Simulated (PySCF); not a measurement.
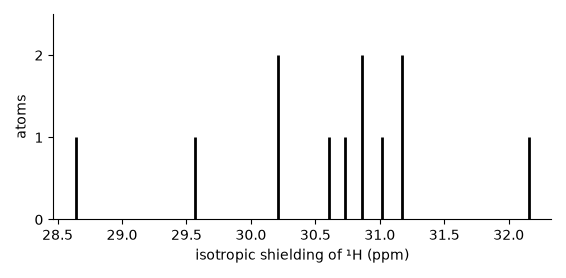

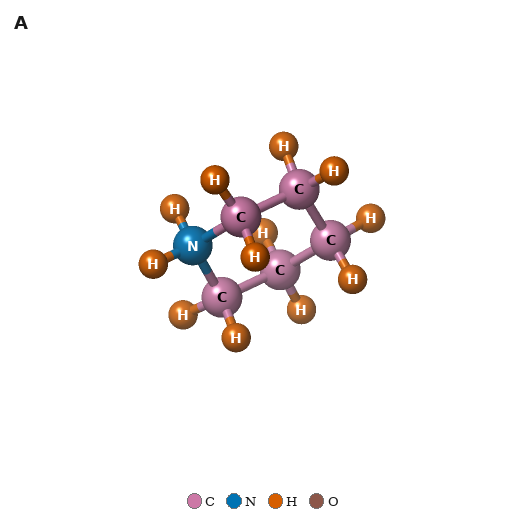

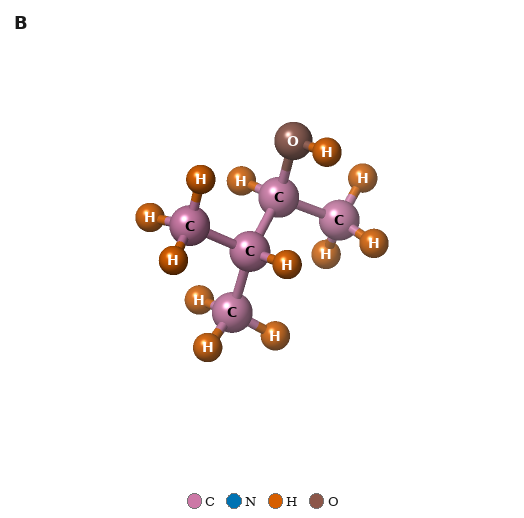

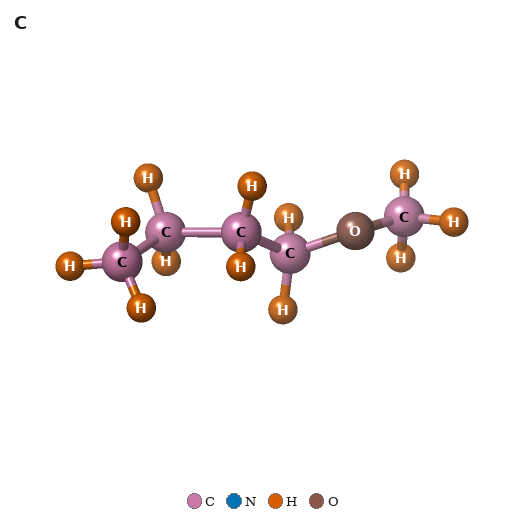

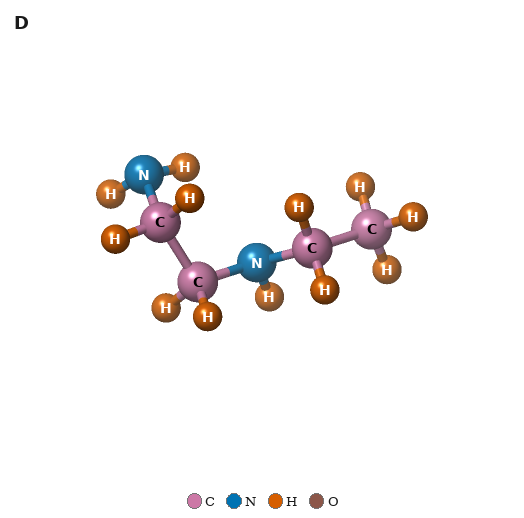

The sticks are computed shieldings of one of the molecules, for one fixed geometry (GFN2-xTB) with near-equal lines merged to their mean. Low shielding means a high chemical shift. Method: GIAO PBE0/pcSseg-1 NMR shielding, non-relativistic, gas phase (PySCF 2.14.0).

> Which molecule gives this pattern?

B, `CC(C)[C@H](C)O`. Its 12 H atoms give lines at 28.64, 29.56, 30.21 (2 atoms), 30.60, 30.73, 30.86 (2 atoms), 31.02, 31.17 (2 atoms), 32.15 ppm.

Run times: 4 timed runs behind this (PBE0/pcSseg-1 NMR shielding; inputs of 18 atoms) took 13 to 20 s of wall time each, on one thread (processor not recorded).
